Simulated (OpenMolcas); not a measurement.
**A workflow on [NH3]+ (SMILES [NH3+])**

Wanted: a series of 9 runs (ROHF/pcseg-0, CASSCF(7,7)/pcseg-0, CASPT2(7,7)/pcseg-0, CASPT2[IPEA 0](7,7)/pcseg-0, SC-NEVPT2(7,7)/pcseg-0, PC-NEVPT2(7,7)/pcseg-0, MC-PDFT[tPBE](7,7)/pcseg-0, MRCI(7,7)/pcseg-0, and more) of [NH3]+. 

The results are computed with OpenMolcas 26.06.

### Step 1. The system as given

[NH3]+: 4 atoms, total charge +1, spin state doublet. SMILES: `[NH3+]`. The N1–H2 distance was set to 1.542 Å, away from the relaxed value. At this shape a bond of the SMILES string is far longer than usual.

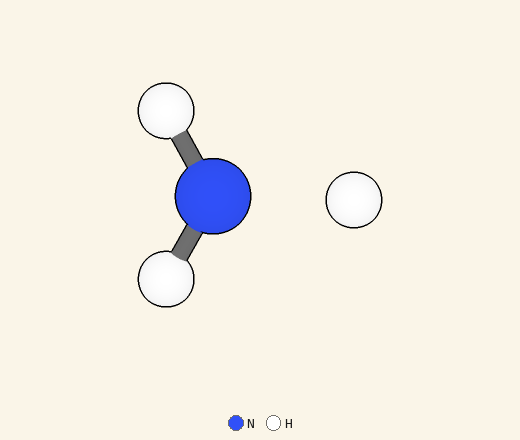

Viewed from a chosen angle; nitrogen blue, hydrogen white.

### Step 2. A single-point energy at ROHF/pcseg-0 (run 1)

geom.xyz

```xyz
4

N     -0.255136     0.118143    -0.430139
H      0.510700    -0.238750     0.859300
H     -1.250736    -0.120557    -0.519619
H      0.229344     0.598043    -1.198969
```

step1.inp

```
* H3N Hartree-Fock

&GATEWAY
 BasLib
 $CurrDir
 Coord
 geom.xyz
 Basis
 pcseg-0
 Group
 NoSym

&SEWARD

&SCF
 UHF
 Charge
 1
 Spin
 2
 PrOrbitals
 1 1

&RASSCF
 FileOrb
 $Project.UnaOrb
 Spin
 2
 Nactel
 1 0 0
 Inactive
 4
 Ras2
 1
 OutOrbitals
 Canonical
 OrbListing
 Nothing
```

The basis set pcseg-0 is read from a file made from the Basis Set Exchange's data (not shown).

Started as:

```console
$ export MOLCAS_MEM=1860
$ pymolcas step1.inp > step1.log
```

Standard output:

```text
--- Start Module: gateway ---
[...]
--- Stop Module: gateway /rc=_RC_ALL_IS_WELL_ ---
[...]
      Basis functions           15
[...]
--- Start Module: scf ---
[...]
       Convergence after  16 Iterations
[...]
::    Total SCF energy                                -55.6286668835
[...]
      Total spin, S                                     0.5394033008
[...]
--- Stop Module: scf /rc=_RC_ALL_IS_WELL_ ---
--- Start Module: rasscf ---
[...]
      Number of active orbitals                  1
[...]
      Spin quantum number                      0.5
[...]
      Active orbitals                            1
[...]
      Number of CSFs                             1
[...]
      Number of root(s) required                 1
[...]
      Convergence after  8 iterations
[...]
      printout of CI-coefficients larger than  0.05 for root  1
      energy=     -55.622764
      conf/sym  1     Coeff  Weight
             1  u   1.00000 1.00000
      Natural orbitals and occupation numbers for root  1
      sym 1:   1.000000
      ************************************************************************************************************************
      *                                                    Final results                                                     *
[...]
::    RASSCF root number  1 Total energy:    -55.62276375
[...]
      Total electronic charge=    9.000000
      Total            charge=    1.000000
[...]
      Dipole Moment (debye):
      Origin of the operator (angstrom)=   -0.2401    0.1113   -0.4046
                   X=  7.3229E-01               Y= -3.3667E-01               Z=  1.2365E+00           Total=  1.4759E+00
      Center of Charge (angstrom)
[...]
--- Stop Module: rasscf /rc=_RC_ALL_IS_WELL_ ---
[...]
```

Run time: 3 s. Hardware: 1 thread of Intel Xeon Platinum 8259CL at 2.50GHz (Skylake/Cascade Lake), shared host; peak memory 0.37 GiB.

### Step 3. A single-point energy at CASSCF(7,7)/pcseg-0 (run 2)

geom.xyz is that of step 2.

step2.inp

```
&GATEWAY
 BASLIB = $CurrDir
 COORD = geom.xyz
 BASIS = pcseg-0
 GROUP = NoSym

&SEWARD

&RASSCF
 FILEORB = $CurrDir/step1.RasOrb
 SPIN = 2
 NACTEL = 7 0 0
 INACTIVE = 1
 RAS2 = 7
 ORBLISTING = Nothing
```

The basis set pcseg-0 is read from a file made from the Basis Set Exchange's data (not shown).

Started as:

```console
$ export MOLCAS_MEM=1860
$ pymolcas step2.inp > step2.log
```

Standard output:

```text
--- Start Module: gateway ---
[...]
--- Stop Module: gateway /rc=_RC_ALL_IS_WELL_ ---
--- Start Module: seward ---
[...]
      Basis functions           15
--- Stop Module: seward /rc=_RC_ALL_IS_WELL_ ---
--- Start Module: rasscf ---
[...]
      Number of active orbitals                  7
[...]
      Spin quantum number                      0.5
[...]
      Active orbitals                            7
[...]
      Number of CSFs                           784
[...]
      Number of root(s) required                 1
[...]
      Convergence after  9 iterations
[...]
      printout of CI-coefficients larger than  0.05 for root  1
      energy=     -55.712501
      conf/sym  1111111     Coeff  Weight
             1  222u000  -0.96977 0.94046
             8  22udu00   0.07631 0.00582
            80  220u200  -0.15761 0.02484
           115  202u002  -0.06530 0.00426
           123  ud2u0ud  -0.06146 0.00378
      Natural orbitals and occupation numbers for root  1
      sym 1:   1.981887   1.975207   1.933913   1.000000   0.065455   0.021459   0.022079
      ************************************************************************************************************************
      *                                                    Final results                                                     *
[...]
::    RASSCF root number  1 Total energy:    -55.71250114
[...]
      Total electronic charge=    9.000000
      Total            charge=    1.000000
[...]
      Dipole Moment (debye):
      Origin of the operator (angstrom)=   -0.2401    0.1113   -0.4046
                   X=  5.0830E-01               Y= -2.3262E-01               Z=  8.5910E-01           Total=  1.0250E+00
      Center of Charge (angstrom)
[...]
--- Stop Module: rasscf /rc=_RC_ALL_IS_WELL_ ---
[...]
```

Run time: 2.4 s. Hardware: 1 thread of Intel Xeon Platinum 8259CL at 2.50GHz (Skylake/Cascade Lake), shared host; peak memory 0.37 GiB.

Runs 3 to 7 aren't shown in full; the table further down has their settings and results.

### Step 4. A single-point energy at MRCI(7,7)/pcseg-0 (run 8)

geom.xyz is that of step 3.

step8.inp

```
* H3N MRCI
&GATEWAY
BasLib = $CurrDir
Coord = geom.xyz
Basis = pcseg-0
Group = NoSym
&SEWARD
&RASSCF
FileOrb = $CurrDir/step2.RasOrb
Spin = 2
Nactel = 7 0 0
Inactive = 1
Ras2 = 7
OrbListing = Nothing
&MOTRA
LumOrb
Frozen = 1
&GUGA
Electrons = 7
Spin = 2
Inactive = 0
Active = 7
CIAll = 1
&MRCI
SDCI
```

The basis set pcseg-0 is read from a file made from the Basis Set Exchange's data (not shown).

Started as:

```console
$ export MOLCAS_MEM=1860
$ pymolcas step8.inp > step8.log
```

Standard output:

```text
--- Start Module: gateway ---
[...]
      Basis functions           15
[...]
      Number of active orbitals                  7
[...]
      Spin quantum number                      0.5
[...]
      Active orbitals                            7
[...]
      Number of CSFs                           784
[...]
      Number of root(s) required                 1
[...]
      Convergence after  6 iterations
[...]
      printout of CI-coefficients larger than  0.05 for root  1
      energy=     -55.712501
      conf/sym  1111111     Coeff  Weight
             1  222u000  -0.96978 0.94047
             8  22udu00   0.07629 0.00582
            80  220u200  -0.15759 0.02484
           115  202u002  -0.06530 0.00426
           123  ud2u0ud  -0.06146 0.00378
      Natural orbitals and occupation numbers for root  1
      sym 1:   1.981886   1.975206   1.933927   1.000000   0.065441   0.021461   0.022079
      ************************************************************************************************************************
      *                                                    Final results                                                     *
[...]
::    RASSCF root number  1 Total energy:    -55.71250114
[...]
      Dipole Moment (debye):
      Origin of the operator (angstrom)=   -0.2401    0.1113   -0.4046
                   X=  5.0841E-01               Y= -2.3267E-01               Z=  8.5930E-01           Total=  1.0252E+00
      Center of Charge (angstrom)
[...]
--- Start Module: guga ---
[...]
       (But an ACPF correction will be computed)
       USE THE DEFAULT ACPF G-VALUE GFAC=  0.28571428571428570
[...]
      Total electronic charge=    9.000000
      Total            charge=    1.000000
[...]
     ACPF CORRECTION:     -0.00031460
[...]
  CI State   1     Total energy:    -55.74696698     QDav:     -0.00044206     QACPF:     -0.00031460
[...]
```

Run time: 7.2 s. Hardware: 1 thread of Intel Xeon Platinum 8259CL at 2.50GHz (Skylake/Cascade Lake), shared host; peak memory 0.37 GiB.

### Step 5. The energy at MRACPF(7,7)/pcseg-0 (run 9)

geom.xyz is that of step 4.

step9.inp

```
&gateway
baslib
$CurrDir
coord
geom.xyz
basis
pcseg-0
group
NoSym
&seward
&rasscf
fileorb
$CurrDir/step2.RasOrb
spin
2
nactel
7 0 0
inactive
1
ras2
7
orblisting
Nothing
&motra
lumorb
frozen
1
&guga
electrons
7
spin
2
inactive
0
active
7
ciall
1
&mrci
acpf
```

The basis set pcseg-0 is read from a file made from the Basis Set Exchange's data (not shown).

Started as:

```console
$ export MOLCAS_MEM=1860
$ pymolcas step9.inp > step9.log
```

Standard output:

```text
--- Start Module: gateway ---
[...]
--- Stop Module: gateway /rc=_RC_ALL_IS_WELL_ ---
[...]
      Basis functions           15
[...]
      Number of active orbitals                  7
[...]
      Spin quantum number                      0.5
[...]
      Active orbitals                            7
[...]
      Number of CSFs                           784
[...]
      Number of root(s) required                 1
[...]
      Convergence after  6 iterations
[...]
      printout of CI-coefficients larger than  0.05 for root  1
      energy=     -55.712501
      conf/sym  1111111     Coeff  Weight
             1  222u000  -0.96978 0.94047
             8  22udu00   0.07629 0.00582
            80  220u200  -0.15759 0.02484
           115  202u002  -0.06530 0.00426
           123  ud2u0ud  -0.06146 0.00378
      Natural orbitals and occupation numbers for root  1
      sym 1:   1.981886   1.975206   1.933927   1.000000   0.065441   0.021461   0.022079
      ************************************************************************************************************************
      *                                                    Final results                                                     *
[...]
::    RASSCF root number  1 Total energy:    -55.71250114
[...]
      Dipole Moment (debye):
      Origin of the operator (angstrom)=   -0.2401    0.1113   -0.4046
                   X=  5.0841E-01               Y= -2.3267E-01               Z=  8.5930E-01           Total=  1.0252E+00
      Center of Charge (angstrom)
[...]
--- Start Module: guga ---
[...]
--- Stop Module: guga /rc=_RC_ALL_IS_WELL_ ---
--- Start Module: mrci ---
[...]
       USE THE DEFAULT ACPF G-VALUE GFAC=  0.28571428571428570
[...]
      Total electronic charge=    9.000000
      Total            charge=    1.000000
[...]
  ACPF State   1     Total energy:    -55.74728482
[...]
```

Wall time 6.9 s (1 thread of Intel Xeon Platinum 8259CL at 2.50GHz (Skylake/Cascade Lake), shared host); peak memory 0.37 GiB.

### Step 6. Overview of the runs

```csv
run,level,active rule,inactive,energy (Eh),wall time
1,ROHF/pcseg-0,–,–,-55.622764,3 s
2,"CASSCF(7,7)/pcseg-0",full valence,1,-55.712501,2.4 s
3,"CASPT2(7,7)/pcseg-0",full valence,1,-55.742043,2.6 s
4,"CASPT2[IPEA 0](7,7)/pcseg-0",full valence,1,-55.742750,2.5 s
5,"SC-NEVPT2(7,7)/pcseg-0",full valence,1,-55.740806,2.9 s
6,"PC-NEVPT2(7,7)/pcseg-0",full valence,1,-55.741824,2.8 s
7,"MC-PDFT[tPBE](7,7)/pcseg-0",full valence,1,-55.879081,2.7 s
8,"MRCI(7,7)/pcseg-0",full valence,1,-55.746967,7.2 s
9,"MRACPF(7,7)/pcseg-0",full valence,1,-55.747285,6.9 s
```

### Step 7. Results

| quantity | value |
| --- | --- |
| run 9, MRACPF(7,7)/pcseg-0: total energy | -55.74728 Eh |

What this shows: Below the ROHF energy at the same shape and in the same basis (pcseg-0): CASSCF(7,7) -89.7 mEh; CASPT2(7,7) -119.3 mEh; CASPT2[IPEA 0](7,7) -120.0 mEh; SC-NEVPT2(7,7) -118.0 mEh; PC-NEVPT2(7,7) -119.1 mEh; MRCI(7,7) -124.2 mEh. Active-space methods hold only the correlation inside their space unless a perturbation or CI step follows. All runs together took 33 s, the longest 7.2 s.
